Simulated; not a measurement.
# Relaxation of SrLuSb, part 2 of 2

Wanted: the geometry at rest of SrLuSb (a borrowed structure type, volume estimated), relaxing the atoms in a fixed cell, and its electronic structure there.

DFT, LDA, no spin polarisation, plane waves, PAW. Relaxing the atoms in a fixed cell.

### Step 6. Real-space fields

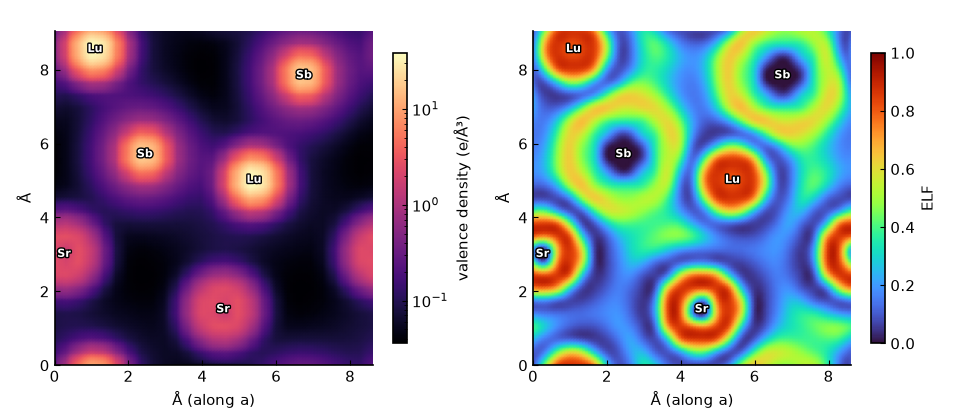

Valence density (left, log scale) and ELF (right) in the plane spanned by a and c at height 0.250 along b (axes of the input's cell); atoms within 0.2 Å are lettered. These are the smooth PAW fields, not the true ones near the nuclei.

Scans along the contacts give these minima of the density:

```csv
contact,length (Å),minimum at (fraction),density (e/Å³),ELF
Lu5–Sb12,3.036,0.45,0.226,0.20
Sr1–Sb9,3.488,0.45,0.104,0.12
Lu5–Lu8,3.521,0.50,0.113,0.23
Sr1–Lu6,3.603,0.47,0.085,0.15
```

### Step 7. Results

The summary covers parts 1 to 2.

| quantity | value |
| --- | --- |
| moves | 5 |
| energy gained | 95.4 meV/atom |
| largest move | 0.44 Å (Sr) |
| space group (0.01 Å), before / after | Pnma / Pnma |
| pressure left in the fixed cell | -4.7 GPa |
| character | metal |
| density of states, mean within 0.25 eV of the Fermi level | 16 per eV per cell |
| Bader charges | Sr +1.07, Lu +0.85, Sb -1.92 e |

What this shows: In the fixed cell the largest move of an atom is 0.44 Å; the energy fell by 95.4 meV per atom. The fixed cell still holds a mean pressure of -4.7 GPa, so it would shrink if let free. The run held to 8 symmetry operations, so a lower structure without them is not ruled out. The cell is metallic; within 0.25 eV of the Fermi level the density of states averages 16 per eV per cell. Sr loses most charge (+1.07 e on average) and Sb gains most (-1.92 e).

Keep in mind: many states at the Fermi level without spin polarisation, so a magnetic state may lie lower; the k mesh is coarse for a cell without a gap; the SCF threshold is loose for a stress.

Cost: the run behind this (12 atoms in its input) took 15 min of wall time on 2 threads of Arm Neoverse N1, with a peak memory of 1.4 GiB. Command: `dft run input.yaml --threads 2 --pin off --max-ram 2560MiB --backend cpu --events-out ev --progress --plain --runs-dir out`. The host was shared, and the program was a development build.
